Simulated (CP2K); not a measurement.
# Core excitations of methylpyrazine, part 2 of 2

Where do the core excitations of methylpyrazine lie (N K edge), and which settings decide that?

CP2K 2026.2; core excitations of methylpyrazine by linear-response TDDFT with core-valence separation.

So far. Step 2 (Relaxing the start structure): The optimisation converged. Bond lengths (Å): C1–C2 1.504, C2–C3 1.409, C2–N7 1.347, C3–N4 1.340, N4–C5 1.346, C5–C6 1.396, C6–N7 1.345, C–H 1.092 to 1.100. Step 4 (GW2X correction, N K edge): Against PBEh(45%) in aug-cc-pVDZ, the leading lines move by +4.94 eV (N4, to 399.47) and +4.84 eV (N7, to 399.44).

### 5. Another functional, N K edge

Level of this step: core excitations by linear-response TDDFT with core-valence separation, all-electron GAPW, BHandHLYP (CP2K).

Changed: functional from PBEh(45%) to BHandHLYP.

run.inp reads:

```
&GLOBAL
  PROJECT mol
  RUN_TYPE ENERGY
  PRINT_LEVEL LOW
  PREFERRED_DIAG_LIBRARY SCALAPACK
&END GLOBAL
&FORCE_EVAL
  &DFT
    BASIS_SET_FILE_NAME EMSL_BASIS_SETS
    POTENTIAL_FILE_NAME POTENTIAL
    AUTO_BASIS RI_XAS MEDIUM
    CHARGE 0
    &MGRID
      CUTOFF 300
      REL_CUTOFF 50
      NGRIDS 5
    &END MGRID
    &QS
      METHOD GAPW
    &END QS
    &POISSON
      PERIODIC NONE
      PSOLVER WAVELET
    &END POISSON
    &SCF
      SCF_GUESS ATOMIC
      EPS_SCF 1.0E-07
      MAX_SCF 60
    &END SCF
    &XC
      &XC_FUNCTIONAL
        &HYB_GGA_XC_BHANDHLYP
        &END HYB_GGA_XC_BHANDHLYP
      &END XC_FUNCTIONAL
      &HF
        FRACTION 0.5
        &MEMORY
          MAX_MEMORY 4800
        &END MEMORY
      &END HF
    &END XC
    &XAS_TDP
      &DONOR_STATES
        DEFINE_EXCITED BY_INDEX
        ATOM_LIST 4 7
        STATE_TYPES 1s 1s
        N_SEARCH 7
        LOCALIZE
      &END DONOR_STATES
      TAMM_DANCOFF T
      N_EXCITED 30
      GRID N 150 200
      &KERNEL
        RI_REGION 3
        &XC_FUNCTIONAL
          &HYB_GGA_XC_BHANDHLYP
          &END HYB_GGA_XC_BHANDHLYP
        &END XC_FUNCTIONAL
        &EXACT_EXCHANGE
          FRACTION 0.5
        &END EXACT_EXCHANGE
      &END KERNEL
    &END XAS_TDP
    &LOCALIZE
    &END LOCALIZE
  &END DFT
  &SUBSYS
    &CELL
      ABC 14 14 14
      PERIODIC NONE
    &END CELL
    &TOPOLOGY
      &CENTER_COORDINATES
      &END CENTER_COORDINATES
    &END TOPOLOGY
    &COORD
      C     2.001406   -0.489012   -0.251422
      C     0.548146   -0.144367   -0.077426
      C     0.129878    0.868928    0.808110
      N    -1.154330    1.205199    0.988423
      C    -2.043777    0.503820    0.261050
      C    -1.644265   -0.502215   -0.620082
      N    -0.353755   -0.838143   -0.798704
      H     2.454322   -0.793455    0.703126
      H     2.572685    0.375048   -0.620385
      H     2.101830   -1.310698   -0.968567
      H     0.866395    1.428779    1.391597
      H    -3.098541    0.756478    0.388653
      H    -2.379994   -1.060361   -1.204373
    &END COORD
    &KIND C
      BASIS_SET aug-cc-pVDZ
      POTENTIAL ALL
    &END KIND
    &KIND N
      BASIS_SET aug-cc-pVDZ
      POTENTIAL ALL
    &END KIND
    &KIND H
      BASIS_SET aug-cc-pVDZ
      POTENTIAL ALL
    &END KIND
  &END SUBSYS
&END FORCE_EVAL
```

Launch:

```console
$ OMP_NUM_THREADS=2 cp2k.psmp -i run.inp -o run.out
```

Numbers of over 12 decimals in the logs are rounded to 6 here.

The program printed:

```text
 [... SCF ...]
 Total energy:                                              -303.484512
 [...]
  # Start of calculations for donor state of type 1s for atom   4 of kind N
    The following localized MO(s) have been associated with the donor state(s)
    based on the overlap with the components of a minimal STO basis:
                                             Spin   MO index     overlap(sum)
                                                1          1          0.99098
[...]
Mulliken population analysis retricted to the associated MO(s) yields:
                                                  Spin  MO index     charge
                                                     1         2      0.989
    Calculations done:
    First singlet XAS excitation energy (eV):                397.281962
  !===========================================================================!
  !     End of TDDFPT driven X-rays absorption spectroscopy calculations      !
  !===========================================================================!
 ENERGY| Total FORCE_EVAL ( QS ) energy [hartree]           -303.484512
```

Wall time 2.6 min (2 threads of Arm Neoverse N1, shared host); peak memory 2.6 GiB; 4.7 min of CPU time.

Against PBEh(45%) in aug-cc-pVDZ, the leading lines move by +2.15 eV (N4, to 396.68) and +2.68 eV (N7, to 397.28); the strength of N4's goes from 0.0544 to 0.0566. The next line of N4 over the strength cut lies 7.48 eV higher, against 7.16.

### 6. GW2X on another functional, N K edge

Changed: functional from PBEh(45%) to BHandHLYP and GW2X switched on. The orbitals of the earlier run with this functional and basis are copied in, so most of the SCF is skipped.

run.inp reads:

```
&GLOBAL
  PROJECT mol
  RUN_TYPE ENERGY
  PRINT_LEVEL LOW
  PREFERRED_DIAG_LIBRARY SCALAPACK
&END GLOBAL
&FORCE_EVAL
  &DFT
    BASIS_SET_FILE_NAME EMSL_BASIS_SETS
    POTENTIAL_FILE_NAME POTENTIAL
    AUTO_BASIS RI_XAS MEDIUM
    CHARGE 0
    &MGRID
      CUTOFF 300
      REL_CUTOFF 50
      NGRIDS 5
    &END MGRID
    &QS
      METHOD GAPW
    &END QS
    &POISSON
      PERIODIC NONE
      PSOLVER WAVELET
    &END POISSON
    &SCF
      SCF_GUESS RESTART
      EPS_SCF 1.0E-07
      MAX_SCF 60
    &END SCF
    &XC
      &XC_FUNCTIONAL
        &HYB_GGA_XC_BHANDHLYP
        &END HYB_GGA_XC_BHANDHLYP
      &END XC_FUNCTIONAL
      &HF
        FRACTION 0.5
        &MEMORY
          MAX_MEMORY 4800
        &END MEMORY
      &END HF
    &END XC
    &XAS_TDP
      &DONOR_STATES
        DEFINE_EXCITED BY_INDEX
        ATOM_LIST 4 7
        STATE_TYPES 1s 1s
        N_SEARCH 7
        LOCALIZE
      &END DONOR_STATES
      TAMM_DANCOFF T
      N_EXCITED 30
      GRID N 150 200
      &KERNEL
        RI_REGION 3
        &XC_FUNCTIONAL
          &HYB_GGA_XC_BHANDHLYP
          &END HYB_GGA_XC_BHANDHLYP
        &END XC_FUNCTIONAL
        &EXACT_EXCHANGE
          FRACTION 0.5
        &END EXACT_EXCHANGE
      &END KERNEL
      &GW2X
      &END GW2X
    &END XAS_TDP
    &LOCALIZE
    &END LOCALIZE
  &END DFT
  &SUBSYS
    &CELL
      ABC 14 14 14
      PERIODIC NONE
    &END CELL
    &TOPOLOGY
      &CENTER_COORDINATES
      &END CENTER_COORDINATES
    &END TOPOLOGY
    &COORD
      C     2.001406   -0.489012   -0.251422
      C     0.548146   -0.144367   -0.077426
      C     0.129878    0.868928    0.808110
      N    -1.154330    1.205199    0.988423
      C    -2.043777    0.503820    0.261050
      C    -1.644265   -0.502215   -0.620082
      N    -0.353755   -0.838143   -0.798704
      H     2.454322   -0.793455    0.703126
      H     2.572685    0.375048   -0.620385
      H     2.101830   -1.310698   -0.968567
      H     0.866395    1.428779    1.391597
      H    -3.098541    0.756478    0.388653
      H    -2.379994   -1.060361   -1.204373
    &END COORD
    &KIND C
      BASIS_SET aug-cc-pVDZ
      POTENTIAL ALL
    &END KIND
    &KIND N
      BASIS_SET aug-cc-pVDZ
      POTENTIAL ALL
    &END KIND
    &KIND H
      BASIS_SET aug-cc-pVDZ
      POTENTIAL ALL
    &END KIND
  &END SUBSYS
&END FORCE_EVAL
```

The program printed:

```text
 [... SCF ...]
 Total energy:                                              -303.484512
 [...]
  # Start of calculations for donor state of type 1s for atom   4 of kind N
    The following localized MO(s) have been associated with the donor state(s)
    based on the overlap with the components of a minimal STO basis:
                                             Spin   MO index     overlap(sum)
                                                1          1          0.99098
[...]
4                        0.000066
      Final GW2X shift for this donor MO (eV):   1.971515
    Calculations done:
    First singlet XAS excitation energy (eV):                399.253473
    Ionization potentials for XPS (GW2X):                    405.674788
  !===========================================================================!
  !     End of TDDFPT driven X-rays absorption spectroscopy calculations      !
  !===========================================================================!
 ENERGY| Total FORCE_EVAL ( QS ) energy [hartree]           -301.741856
```

The job ended after 60 s (2 threads; peak memory 2.7 GiB; 1.8 min of CPU time).

The closing ENERGY line (-301.742 Ha) differs from the SCF total energy (-303.485 Ha); it is printed after the GW2X step and isn't used here.

Against PBEh(45%) in aug-cc-pVDZ, the leading lines move by +4.22 eV (N4, to 398.75) and +4.65 eV (N7, to 399.25). The next line of N4 over the strength cut lies 7.48 eV higher, against 7.16.

```
atom  GW2X shift (eV)  core ionisation energy (eV)  leading line (eV)  term value (eV)
  N4             2.07                       405.88             398.75             7.13
  N7             1.97                       405.67             399.25             6.42
```

### 7. Another basis, N K edge

Changed: basis from aug-cc-pVDZ to pc-2.

run.inp reads:

```
&GLOBAL
  PROJECT mol
  RUN_TYPE ENERGY
  PRINT_LEVEL LOW
  PREFERRED_DIAG_LIBRARY SCALAPACK
&END GLOBAL
&FORCE_EVAL
  &DFT
    BASIS_SET_FILE_NAME EMSL_BASIS_SETS
    POTENTIAL_FILE_NAME POTENTIAL
    AUTO_BASIS RI_XAS MEDIUM
    CHARGE 0
    &MGRID
      CUTOFF 300
      REL_CUTOFF 50
      NGRIDS 5
    &END MGRID
    &QS
      METHOD GAPW
    &END QS
    &POISSON
      PERIODIC NONE
      PSOLVER WAVELET
    &END POISSON
    &SCF
      SCF_GUESS ATOMIC
      EPS_SCF 1.0E-07
      MAX_SCF 60
    &END SCF
    &XC
      &XC_FUNCTIONAL
        &HYB_GGA_XC_PBEH
          _BETA 0.45
        &END HYB_GGA_XC_PBEH
      &END XC_FUNCTIONAL
      &HF
        FRACTION 0.45
        &MEMORY
          MAX_MEMORY 4800
        &END MEMORY
      &END HF
    &END XC
    &XAS_TDP
      &DONOR_STATES
        DEFINE_EXCITED BY_INDEX
        ATOM_LIST 4 7
        STATE_TYPES 1s 1s
        N_SEARCH 7
        LOCALIZE
      &END DONOR_STATES
      TAMM_DANCOFF T
      N_EXCITED 30
      GRID N 150 200
      &KERNEL
        RI_REGION 3
        &XC_FUNCTIONAL
          &HYB_GGA_XC_PBEH
            _BETA 0.45
          &END HYB_GGA_XC_PBEH
        &END XC_FUNCTIONAL
        &EXACT_EXCHANGE
          FRACTION 0.45
        &END EXACT_EXCHANGE
      &END KERNEL
    &END XAS_TDP
    &LOCALIZE
    &END LOCALIZE
  &END DFT
  &SUBSYS
    &CELL
      ABC 14 14 14
      PERIODIC NONE
    &END CELL
    &TOPOLOGY
      &CENTER_COORDINATES
      &END CENTER_COORDINATES
    &END TOPOLOGY
    &COORD
      C     2.001406   -0.489012   -0.251422
      C     0.548146   -0.144367   -0.077426
      C     0.129878    0.868928    0.808110
      N    -1.154330    1.205199    0.988423
      C    -2.043777    0.503820    0.261050
      C    -1.644265   -0.502215   -0.620082
      N    -0.353755   -0.838143   -0.798704
      H     2.454322   -0.793455    0.703126
      H     2.572685    0.375048   -0.620385
      H     2.101830   -1.310698   -0.968567
      H     0.866395    1.428779    1.391597
      H    -3.098541    0.756478    0.388653
      H    -2.379994   -1.060361   -1.204373
    &END COORD
    &KIND C
      BASIS_SET pc-2
      POTENTIAL ALL
    &END KIND
    &KIND N
      BASIS_SET pc-2
      POTENTIAL ALL
    &END KIND
    &KIND H
      BASIS_SET pc-2
      POTENTIAL ALL
    &END KIND
  &END SUBSYS
&END FORCE_EVAL
```

The program printed:

```text
 [... SCF ...]
 Total energy:                                              -303.407245
 [...]
  # Start of calculations for donor state of type 1s for atom   4 of kind N
    The following localized MO(s) have been associated with the donor state(s)
    based on the overlap with the components of a minimal STO basis:
                                             Spin   MO index     overlap(sum)
                                                1          1          0.99869
[...]
Mulliken population analysis retricted to the associated MO(s) yields:
                                                  Spin  MO index     charge
                                                     1         2      0.999
    Calculations done:
    First singlet XAS excitation energy (eV):                394.139875
  !===========================================================================!
  !     End of TDDFPT driven X-rays absorption spectroscopy calculations      !
  !===========================================================================!
 ENERGY| Total FORCE_EVAL ( QS ) energy [hartree]           -303.407245
```

It took 3.7 min on 2 threads; peak memory 4.4 GiB; 6.8 min of CPU time.

Against PBEh(45%) in aug-cc-pVDZ, the leading lines move by -0.46 eV (N4, to 394.07) and -0.46 eV (N7, to 394.14); the strength of N4's goes from 0.0544 to 0.0574. The next line of N4 over the strength cut lies 7.24 eV higher, against 7.16.

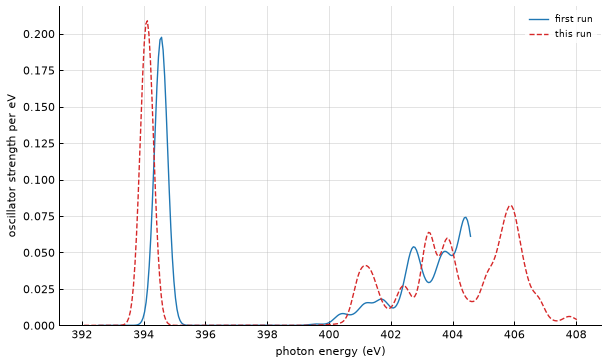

This run beside the first.

### 8. Full TDDFT, N K edge

Changed: the Tamm–Dancoff approximation dropped. The orbitals of the earlier run with this functional and basis are copied in, so most of the SCF is skipped.

run.inp reads:

```
&GLOBAL
  PROJECT mol
  RUN_TYPE ENERGY
  PRINT_LEVEL LOW
  PREFERRED_DIAG_LIBRARY SCALAPACK
&END GLOBAL
&FORCE_EVAL
  &DFT
    BASIS_SET_FILE_NAME EMSL_BASIS_SETS
    POTENTIAL_FILE_NAME POTENTIAL
    AUTO_BASIS RI_XAS MEDIUM
    CHARGE 0
    &MGRID
      CUTOFF 300
      REL_CUTOFF 50
      NGRIDS 5
    &END MGRID
    &QS
      METHOD GAPW
    &END QS
    &POISSON
      PERIODIC NONE
      PSOLVER WAVELET
    &END POISSON
    &SCF
      SCF_GUESS RESTART
      EPS_SCF 1.0E-07
      MAX_SCF 60
    &END SCF
    &XC
      &XC_FUNCTIONAL
        &HYB_GGA_XC_PBEH
          _BETA 0.45
        &END HYB_GGA_XC_PBEH
      &END XC_FUNCTIONAL
      &HF
        FRACTION 0.45
        &MEMORY
          MAX_MEMORY 4800
        &END MEMORY
      &END HF
    &END XC
    &XAS_TDP
      &DONOR_STATES
        DEFINE_EXCITED BY_INDEX
        ATOM_LIST 4 7
        STATE_TYPES 1s 1s
        N_SEARCH 7
        LOCALIZE
      &END DONOR_STATES
      TAMM_DANCOFF F
      N_EXCITED 30
      GRID N 150 200
      &KERNEL
        RI_REGION 3
        &XC_FUNCTIONAL
          &HYB_GGA_XC_PBEH
            _BETA 0.45
          &END HYB_GGA_XC_PBEH
        &END XC_FUNCTIONAL
        &EXACT_EXCHANGE
          FRACTION 0.45
        &END EXACT_EXCHANGE
      &END KERNEL
    &END XAS_TDP
    &LOCALIZE
    &END LOCALIZE
  &END DFT
  &SUBSYS
    &CELL
      ABC 14 14 14
      PERIODIC NONE
    &END CELL
    &TOPOLOGY
      &CENTER_COORDINATES
      &END CENTER_COORDINATES
    &END TOPOLOGY
    &COORD
      C     2.001406   -0.489012   -0.251422
      C     0.548146   -0.144367   -0.077426
      C     0.129878    0.868928    0.808110
      N    -1.154330    1.205199    0.988423
      C    -2.043777    0.503820    0.261050
      C    -1.644265   -0.502215   -0.620082
      N    -0.353755   -0.838143   -0.798704
      H     2.454322   -0.793455    0.703126
      H     2.572685    0.375048   -0.620385
      H     2.101830   -1.310698   -0.968567
      H     0.866395    1.428779    1.391597
      H    -3.098541    0.756478    0.388653
      H    -2.379994   -1.060361   -1.204373
    &END COORD
    &KIND C
      BASIS_SET aug-cc-pVDZ
      POTENTIAL ALL
    &END KIND
    &KIND N
      BASIS_SET aug-cc-pVDZ
      POTENTIAL ALL
    &END KIND
    &KIND H
      BASIS_SET aug-cc-pVDZ
      POTENTIAL ALL
    &END KIND
  &END SUBSYS
&END FORCE_EVAL
```

The program printed:

```text
 [... SCF ...]
 Total energy:                                              -303.340095
 [...]
  # Start of calculations for donor state of type 1s for atom   4 of kind N
    The following localized MO(s) have been associated with the donor state(s)
    based on the overlap with the components of a minimal STO basis:
                                             Spin   MO index     overlap(sum)
                                                1          1          0.99099
[...]
Mulliken population analysis retricted to the associated MO(s) yields:
                                                  Spin  MO index     charge
                                                     1         2      0.989
    Calculations done:
    First singlet XAS excitation energy (eV):                394.596882
  !===========================================================================!
  !     End of TDDFPT driven X-rays absorption spectroscopy calculations      !
  !===========================================================================!
 ENERGY| Total FORCE_EVAL ( QS ) energy [hartree]           -303.340095
```

Elapsed: 56 s, on 2 threads; peak memory 2.6 GiB.

Against PBEh(45%) in aug-cc-pVDZ, the leading lines stay where they were.

### 9. Scalar relativity, N K edge

Changed: relativity from none to ZORA.

run.inp reads:

```
&GLOBAL
  PROJECT mol
  RUN_TYPE ENERGY
  PRINT_LEVEL LOW
  PREFERRED_DIAG_LIBRARY SCALAPACK
&END GLOBAL
&FORCE_EVAL
  &DFT
    BASIS_SET_FILE_NAME EMSL_BASIS_SETS
    POTENTIAL_FILE_NAME POTENTIAL
    AUTO_BASIS RI_XAS MEDIUM
    CHARGE 0
    &MGRID
      CUTOFF 300
      REL_CUTOFF 50
      NGRIDS 5
    &END MGRID
    &QS
      METHOD GAPW
    &END QS
    &POISSON
      PERIODIC NONE
      PSOLVER WAVELET
    &END POISSON
    &SCF
      SCF_GUESS ATOMIC
      EPS_SCF 1.0E-07
      MAX_SCF 60
    &END SCF
    &RELATIVISTIC
      METHOD ZORA
      ZORA_TYPE MP
      TRANSFORMATION ATOM
    &END RELATIVISTIC
    &XC
      &XC_FUNCTIONAL
        &HYB_GGA_XC_PBEH
          _BETA 0.45
        &END HYB_GGA_XC_PBEH
      &END XC_FUNCTIONAL
      &HF
        FRACTION 0.45
        &MEMORY
          MAX_MEMORY 4800
        &END MEMORY
      &END HF
    &END XC
    &XAS_TDP
      &DONOR_STATES
        DEFINE_EXCITED BY_INDEX
        ATOM_LIST 4 7
        STATE_TYPES 1s 1s
        N_SEARCH 7
        LOCALIZE
      &END DONOR_STATES
      TAMM_DANCOFF T
      N_EXCITED 30
      GRID N 150 200
      &KERNEL
        RI_REGION 3
        &XC_FUNCTIONAL
          &HYB_GGA_XC_PBEH
            _BETA 0.45
          &END HYB_GGA_XC_PBEH
        &END XC_FUNCTIONAL
        &EXACT_EXCHANGE
          FRACTION 0.45
        &END EXACT_EXCHANGE
      &END KERNEL
    &END XAS_TDP
    &LOCALIZE
    &END LOCALIZE
  &END DFT
  &SUBSYS
    &CELL
      ABC 14 14 14
      PERIODIC NONE
    &END CELL
    &TOPOLOGY
      &CENTER_COORDINATES
      &END CENTER_COORDINATES
    &END TOPOLOGY
    &COORD
      C     2.001406   -0.489012   -0.251422
      C     0.548146   -0.144367   -0.077426
      C     0.129878    0.868928    0.808110
      N    -1.154330    1.205199    0.988423
      C    -2.043777    0.503820    0.261050
      C    -1.644265   -0.502215   -0.620082
      N    -0.353755   -0.838143   -0.798704
      H     2.454322   -0.793455    0.703126
      H     2.572685    0.375048   -0.620385
      H     2.101830   -1.310698   -0.968567
      H     0.866395    1.428779    1.391597
      H    -3.098541    0.756478    0.388653
      H    -2.379994   -1.060361   -1.204373
    &END COORD
    &KIND C
      BASIS_SET aug-cc-pVDZ
      POTENTIAL ALL
    &END KIND
    &KIND N
      BASIS_SET aug-cc-pVDZ
      POTENTIAL ALL
    &END KIND
    &KIND H
      BASIS_SET aug-cc-pVDZ
      POTENTIAL ALL
    &END KIND
  &END SUBSYS
&END FORCE_EVAL
```

The program printed:

```text
 [... SCF ...]
 Total energy:                                              -303.525219
 [...]
  # Start of calculations for donor state of type 1s for atom   4 of kind N
    The following localized MO(s) have been associated with the donor state(s)
    based on the overlap with the components of a minimal STO basis:
                                             Spin   MO index     overlap(sum)
                                                1          1          0.98548
[...]
Mulliken population analysis retricted to the associated MO(s) yields:
                                                  Spin  MO index     charge
                                                     1         2      0.983
    Calculations done:
    First singlet XAS excitation energy (eV):                395.136425
  !===========================================================================!
  !     End of TDDFPT driven X-rays absorption spectroscopy calculations      !
  !===========================================================================!
 ENERGY| Total FORCE_EVAL ( QS ) energy [hartree]           -303.525219
```

It took 2.7 min on 2 threads; peak memory 2.6 GiB.

Against PBEh(45%) in aug-cc-pVDZ, the leading lines move by +0.54 eV (N4, to 395.07) and +0.54 eV (N7, to 395.14).

### 10. The N K edge level by level

```
           level  exact exchange (%)  N4 (eV)  N7 (eV)
       PBEh(45%)                  45   394.53   394.60
       BHandHLYP                  50   396.68   397.28
PBEh(45%) + GW2X                  45   399.47   399.44
BHandHLYP + GW2X                  50   398.75   399.25
```

Leading lines.

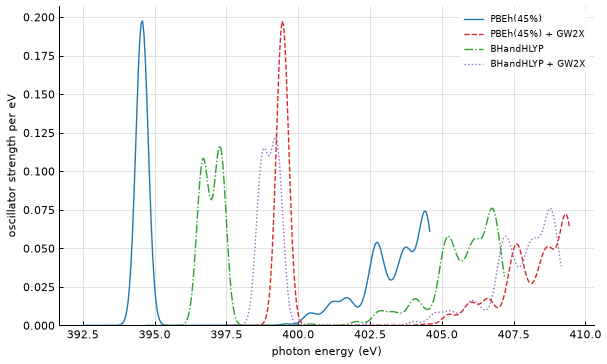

The spectrum at each level.

### 11. What came out

```
N 1s ionisation energy, PBEh(45%) + GW2X  : N4 406.09 and N7 405.90 eV
N K edge, leading lines, PBEh(45%) + GW2X : N4 399.47 eV and N7 399.44 eV
```

What this shows: ZORA raises the N K line by 0.54 eV in this basis. With GW2X the ionisation energy of N4 follows the functional less (406.09 and 405.88 eV) than the term value does (6.62 and 7.13 eV). At the N K edge the leading line of N4 moves from 394.5 eV (PBEh(45%)) to 396.7 eV (BHandHLYP); with GW2X it lies at 399.5 eV (PBEh(45%)) and 398.8 eV (BHandHLYP). At PBEh(45%) + GW2X the leading lines run from N7 (bonded to 2 C) to N4 (bonded to 2 C) over 0.03 eV. Lines are vertical, at one geometry, with no vibrational structure. GW2X ionisation energies and lines can be off by 1 to 2 eV either way, and a good line position may hide errors that cancel. These values hold no scalar relativity, about 0.2 eV for N 1s. Rydberg lines, and the discretised continuum above threshold, depend on the basis and the box.

[Banner, clock and machine lines of the logs are left out without a mark of their own.]

[Logs are printed without paths, hosts, clocks, repeated set-up lines and the standing remarks that a program may print on its own settings, such as how far it seeks lower states.]

[Hosts, paths, dates, database ids (printed as entryN), source tags and the programs' standing remarks are cut or masked in the printed files.]
